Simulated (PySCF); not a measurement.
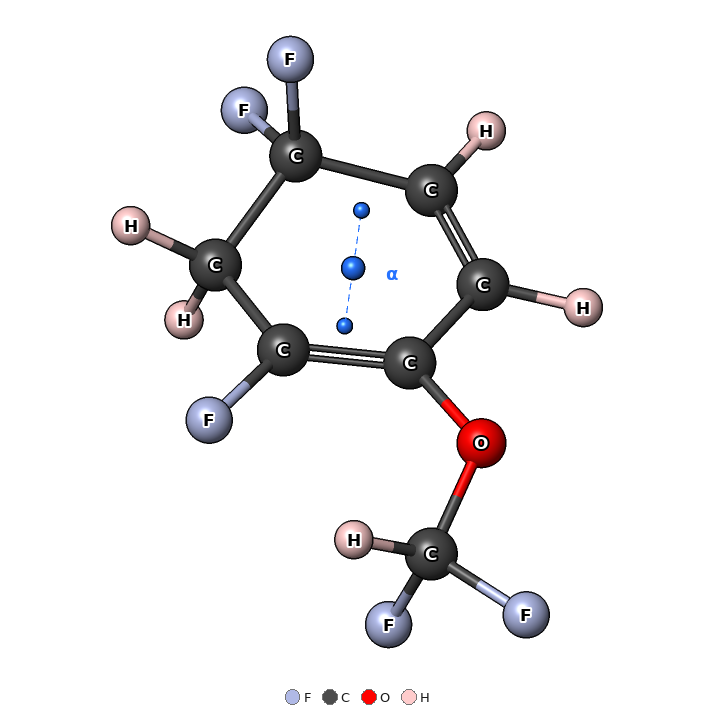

The small points mark where nucleus-independent chemical shifts (NICS) were computed: at the centre of each lettered ring and 1 Å above and below it. The geometry was computed by an optimisation with PBE0-D3(BJ)/def2-SVP. No frequency run is at hand to confirm it as a minimum. Properties computed with GIAO PBE0/pcSseg-1 NMR shielding, non-relativistic, IEF-PCM cyclohexane (PySCF 2.14.0).

Give NICS(0), NICS(1) and the out-of-plane component NICS(1)zz for each ring (means of the two sides).

```csv
ring,members,NICS(0),NICS(1),NICS(1)zz
α,C6,−2.0,−2.2,1.9
```

Values in ppm.

What do the values say about the ring currents?

Ring α: weak, as in a non-aromatic ring. NICS is one index among several.

Time and hardware: the PBE0/pcSseg-1 NMR shielding run behind this (18 atoms in its input) took 60 s on one thread of Arm Neoverse V1, with a peak memory of 1.3 GiB. The host was shared, so the time is rough.
